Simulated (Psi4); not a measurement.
## Run report: CH5B (charge −1), energy and gradient calculation (part 2 of 2)

CH5B, charge −1, multiplicity 2, SMILES [BH2-]C; M06-L/def2-SVPD, UKS (Psi4 1.11). The geometry comes from this level: GFN2-xTB.

Geometry of the input (Å):
```
B  -0.3676  -0.8767  0.2964
C  0.1299  0.6579  -0.0109
H  0.5664  -1.6521  0.5729
H  -1.1113  -1.3401  -0.5876
H  0.7138  1.0900  0.8179
H  0.7794  0.7702  -0.9090
H  -0.7106  1.3507  -0.1797
```

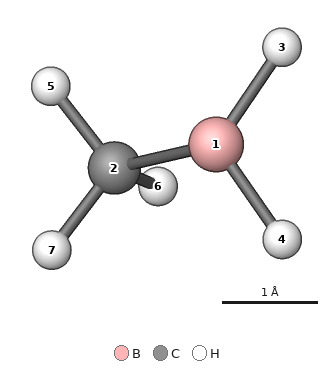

**Figure 1.** The structure as given in the input (ball-and-stick view, seen at a tilt; atoms are numbered from 1 in the order of the input).

Output, continued
```
 L = 1.  Multiply by 2.5417464519 to convert [e a0] to [Debye]
 Dipole X            :         -0.2839881            0.8728851            0.5888970
 Dipole Y            :          0.1744867            1.2455982            1.4200849
 Dipole Z            :          0.4587562           -0.9289359           -0.4701797
 Magnitude           :                                                    1.6076411

 ------------------------------------------------------------------------------------

	total time  =         43 seconds =       0.72 minutes

         ------------------------------------------------------------
                                   SCF GRAD
         ------------------------------------------------------------

  ==> Geometry <==

    Molecular point group: c1
    Full point group: C1

    Geometry (in Angstrom), charge = -1, multiplicity = 2:

       Center              X                  Y                   Z               Mass
    ------------   -----------------  -----------------  -----------------  -----------------
         B           -0.287426192602    -0.821917363003     0.194999894026    11.009305360000
         C            0.210053807398     0.712692636997    -0.112340105974    12.000000000000
         H            0.646603807398    -1.597317363003     0.471489894026     1.007825032230
         H           -1.031056192602    -1.285357363003    -0.689000105974     1.007825032230
         H            0.794003807398     1.144792636997     0.716459894026     1.007825032230
         H            0.859563807398     0.824992636997    -1.010410105974     1.007825032230
         H           -0.630396192602     1.405462636997    -0.281070105974     1.007825032230

  Nuclear repulsion =   30.809888872353739

  ==> Basis Set <==

  Basis Set: DEF2-SVPD
    Blend: DEF2-SVPD
    Number of shells: 36
    Number of basis functions: 80
    Number of Cartesian functions: 84
    Spherical Harmonics?: true
    Max angular momentum: 2

  ==> DirectJKGrad: Integral-Direct SCF Gradients <==

    Gradient:                    1
    J tasked:                  Yes
    K tasked:                   No
    wK tasked:                  No
    Integrals threads:           1
    Schwarz Cutoff:          1E-12

  ==> DFT Potential <==

   => LibXC <=

    Version 7.1.2

   => Composite Functional: M06-L <=

    M06-L Meta-GGA XC Functional

    Deriv               =              1
    GGA                 =           TRUE
    Meta                =           TRUE

    Exchange Hybrid     =          FALSE
    MP2 Hybrid          =          FALSE

   => Exchange Functionals <=

    1.0000   XC_MGGA_X_M06_L

   => Correlation Functionals <=

    1.0000   XC_MGGA_C_M06_L

   => LibXC Density Thresholds  <==

    XC_MGGA_C_M06_L:  1.00E-12
    XC_MGGA_X_M06_L:  1.00E-15

   => Molecular Quadrature <=

    Radial Scheme          =       TREUTLER
    Pruning Scheme         =           NONE
    Nuclear Scheme         =       TREUTLER

    Blocking Scheme        =         OCTREE
    BS radius alpha        =              1
    Pruning alpha          =              1
    Radial Points          =             99
    Spherical Points       =            590
    Total Points           =         392582
    Total Blocks           =           2810
    Max Points             =            256
    Max Functions          =             80
    Weights Tolerance      =       1.00E-15

  -Total Gradient:
     Atom            X                  Y                   Z
    ------   -----------------  -----------------  -----------------
       1       -0.008875853835    -0.006896968626     0.010794460807
       2        0.004477667287     0.009027954836    -0.003913374277
       3        0.003598329832    -0.000655176302    -0.001676630431
       4        0.000259095608     0.000032590203    -0.003921182454
       5       -0.001672904672    -0.001528319180    -0.002101672502
       6        0.000180936759     0.002218136322     0.000321418038
       7        0.002034089413    -0.002210303154     0.000493307122

	total time  =          5 seconds =       0.08 minutes

Properties will be evaluated at   0.000000,   0.000000,   0.000000 [a0]

Properties computed using the M06-L density matrix

 Multipole Moments:

 ------------------------------------------------------------------------------------
     Multipole            Electronic (a.u.)      Nuclear  (a.u.)        Total (a.u.)
 ------------------------------------------------------------------------------------

 L = 1.  Multiply by 2.5417464519 to convert [e a0] to [Debye]
 Dipole X            :         -0.2839881            0.8728851            0.5888970
 Dipole Y            :          0.1744867            1.2455982            1.4200849
 Dipole Z            :          0.4587562           -0.9289359           -0.4701797
 Magnitude           :                                                    1.6076411

 ------------------------------------------------------------------------------------
  Mulliken Charges: (a.u.)
   Center  Symbol    Alpha    Beta     Spin     Total
       1     B     3.68264  2.62429  1.05835 -1.30693
       2     C     2.68381  2.75078 -0.06697  0.56541
       3     H     0.38636  0.39268 -0.00632  0.22096
       4     H     0.38608  0.39253 -0.00645  0.22139
       5     H     0.60944  0.62119 -0.01175 -0.23063
       6     H     0.64235  0.59730  0.04505 -0.23966
       7     H     0.60931  0.62122 -0.01191 -0.23053

   Total alpha =  9.00000, Total beta =  8.00000, Total charge = -1.00000

  Mayer Bond Indices:

  Total Bond Index:
  Irrep: 1 Size: 7 x 7

                 1                   2                   3                   4                   5

    1     0.00000000000000     0.86732883066794     1.04567468357678     1.04594066759018     0.03782651488127
    2     0.86732883066794     0.00000000000000     0.01384609310541     0.01390724540187     0.94613777760538
    3     1.04567468357678     0.01384609310541     0.00000000000000     0.00831523038994    -0.00855325922878
    4     1.04594066759018     0.01390724540187     0.00831523038994     0.00000000000000     0.00622477150178
    5     0.03782651488127     0.94613777760538    -0.00855325922878     0.00622477150178     0.00000000000000
    6     0.07946491596581     0.90830832390528     0.00209483387812     0.00218110137983     0.07364158833433
    7     0.03760511195446     0.94611414515104     0.00620856114045    -0.00872506513814     0.08539510189672

                 6                   7

    1     0.07946491596581     0.03760511195446
    2     0.90830832390528     0.94611414515104
    3     0.00209483387812     0.00620856114045
    4     0.00218110137983    -0.00872506513814
    5     0.07364158833433     0.08539510189672
    6     0.00000000000000     0.07415802685598
    7     0.07415802685598     0.00000000000000

  Alpha Contribution:
  Irrep: 1 Size: 7 x 7

                 1                   2                   3                   4                   5

    1     0.00000000000000     0.39271420933908     0.59495594663828     0.59524823188356     0.01594023217658
    2     0.39271420933908     0.00000000000000     0.00069586510616     0.00068043417287     0.47417860347701
    3     0.59495594663828     0.00069586510616     0.00000000000000    -0.01188415660751    -0.00441153119536
    4     0.59524823188356     0.00068043417287    -0.01188415660751     0.00000000000000     0.00403032518265
    5     0.01594023217658     0.47417860347701    -0.00441153119536     0.00403032518265     0.00000000000000
    6     0.05560900352687     0.43098989436391     0.00573793779920     0.00576305047829     0.03536150248442
    7     0.01588541672074     0.47407038554996     0.00402938490465    -0.00450611050726     0.04386248214958

                 6                   7

    1     0.05560900352687     0.01588541672074
    2     0.43098989436391     0.47407038554996
    3     0.00573793779920     0.00402938490465
    4     0.00576305047829    -0.00450611050726
    5     0.03536150248442     0.04386248214958
    6     0.00000000000000     0.03573022182040
    7     0.03573022182040     0.00000000000000

  Beta Contribution:
  Irrep: 1 Size: 7 x 7

                 1                   2                   3                   4                   5

    1     0.00000000000000     0.47461462132886     0.45071873693850     0.45069243570662     0.02188628270469
    2     0.47461462132886     0.00000000000000     0.01315022799925     0.01322681122900     0.47195917412836
    3     0.45071873693850     0.01315022799925     0.00000000000000     0.02019938699745    -0.00414172803342
    4     0.45069243570662     0.01322681122900     0.02019938699745     0.00000000000000     0.00219444631913
    5     0.02188628270469     0.47195917412836    -0.00414172803342     0.00219444631913     0.00000000000000
    6     0.02385591243894     0.47731842954137    -0.00364310392108    -0.00358194909846     0.03828008584991
    7     0.02171969523371     0.47204375960109     0.00217917623580    -0.00421895463088     0.04153261974713

                 6                   7

    1     0.02385591243894     0.02171969523371
    2     0.47731842954137     0.47204375960109
    3    -0.00364310392108     0.00217917623580
    4    -0.00358194909846    -0.00421895463088
    5     0.03828008584991     0.04153261974713
    6     0.00000000000000     0.03842780503558
    7     0.03842780503558     0.00000000000000

  Atomic Valences:

 #  #
 Irrep: 1
      1:    3.113840724636431
      2:    3.695642415836916
      3:    1.067586142861919
      4:    1.067843951125464
      5:    1.140672494990696
      6:    1.139848790319347
      7:    1.140755881860519
```

Standard output
```
gradient / Eh bohr^-1
[[-8.8760e-03 -6.8970e-03  1.0794e-02]
 [ 4.4780e-03  9.0280e-03 -3.9130e-03]
 [ 3.5980e-03 -6.5500e-04 -1.6770e-03]
 [ 2.5900e-04  3.3000e-05 -3.9210e-03]
 [-1.6730e-03 -1.5280e-03 -2.1020e-03]
 [ 1.8100e-04  2.2180e-03  3.2100e-04]
 [ 2.0340e-03 -2.2100e-03  4.9300e-04]]
energy = -65.8558200068 Eh
CURRENT ENERGY                                    -65.8558200068
CURRENT REFERENCE ENERGY                          -65.8558200068
DD SOLVATION ENERGY                                 0.0000000000
DFT FUNCTIONAL TOTAL ENERGY                       -65.8558200068
DFT TOTAL ENERGY                                  -65.8558200068
DFT VV10 ENERGY                                     0.0000000000
DFT XC ENERGY                                     -11.4659073385
GRID ELECTRONS ALPHA                                8.9999998265
GRID ELECTRONS BETA                                 7.9999997963
GRID ELECTRONS TOTAL                               16.9999996227
NUCLEAR REPULSION ENERGY                           30.8098888724
ONE-ELECTRON ENERGY                              -151.4312228964
PCM POLARIZATION ENERGY                             0.0000000000
PE ENERGY                                           0.0000000000
SCF ITERATION ENERGY                              -65.8558200068
SCF ITERATIONS                                     14.0000000000
SCF TOTAL ENERGY                                  -65.8558200068
TWO-ELECTRON ENERGY                                66.2314213558
XC GRID RADIAL POINTS                              99.0000000000
XC GRID SPHERICAL POINTS                          590.0000000000
XC GRID TOTAL POINTS                           392582.0000000000
```

Summary

```tsv
quantity	value
outcome	converged
total energy	−65.855820 hartree
basis functions	80
largest force	0.801 eV/Å
⟨S²⟩	0.756
hardware	1 thread of AMD EPYC (Zen 5), 64 GiB of memory available, shared host
wall time	49 s
peak memory	1.1 GiB
```

Remarks

Also noted for this run: unbound anion.
